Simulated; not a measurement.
System: rocksalt LiF, space group Fm-3m (No. 225), 2 atoms in the primitive cell, relaxed with r2SCAN; cubic a = 3.990 Å. Starting point: PBE, built-in PAW set, no spin polarisation, no spin-orbit coupling, 6×6×6 k mesh, 420 eV cutoff, fixed occupations. Many-body step: G0W0 with empty bands 66, screening cutoff 150 eV and frequency treatment contour deformation.

In PBE the smallest gap over these k points is 9.35 eV, with direct gaps of 9.35 eV at Γ, 11.18 eV at L and 16.13 eV at X.

> What does G0W0 give?

Over the k points that were corrected, the smallest gap goes from 9.35 eV in PBE (direct at Γ) to 13.59 eV in G0W0 (direct at Γ), a change of +4.24 eV (+45 %). Counted from the valence top, the lowest empty level moves by +4.24 eV at Γ, +4.24 eV at L and +5.04 eV at X; over the 12 points that were corrected the shifts run from +4.24 to +5.04 eV: a spread of 0.80 eV on a mean of 4.46 eV, so one scissor shift doesn't describe this level. Only two empty levels a point were corrected, so a higher one could drop under them. The top filled level also moves against the valence top, by −0.21 eV at X. Down to 1.9 eV under the top, the filled levels drop by about 0.19 eV more for each eV of depth, so the valence band is stretched by about 19 %.

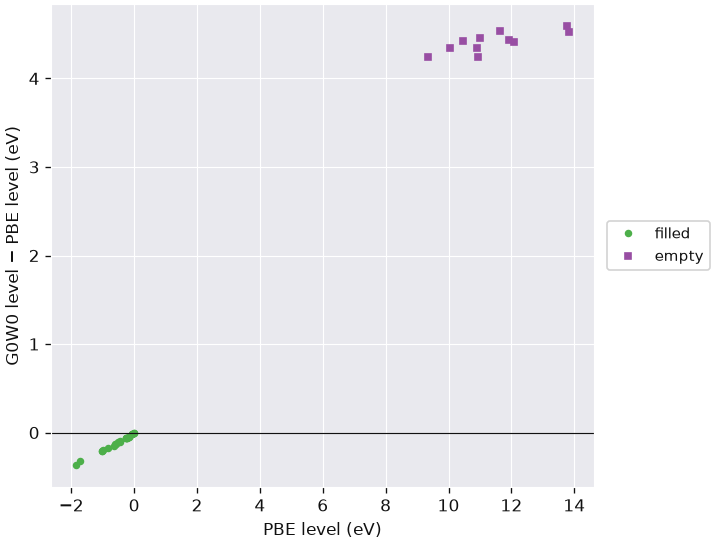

Change of each level from PBE to G0W0 against its PBE energy, both sets counted from their own valence top. Levels over 8 eV under the top or 5 eV above the conduction bottom aren't drawn.

| k point | PBE direct gap (eV) | G0W0 direct gap (eV) |
| --- | --- | --- |
| Γ | 9.35 | 13.59 |
| L | 11.18 | 15.49 |
| X | 16.13 | 21.39 |

The k mesh is coarse (spacing up to 0.45 Å⁻¹), so the values aren't converged. Bands, cutoffs and mesh are finite, so these values aren't at the basis limit.

Run time: the run behind this (2 atoms in its input) took 5.5 s of wall time on 4 threads of Arm Neoverse V1, with a peak memory of 0.28 GiB. The command was `dft run input.yaml --threads 4 --pin off --max-ram 4608MiB --backend cpu --events-out ev --progress --plain --runs-dir out`. The host was shared, and the program was a development build.
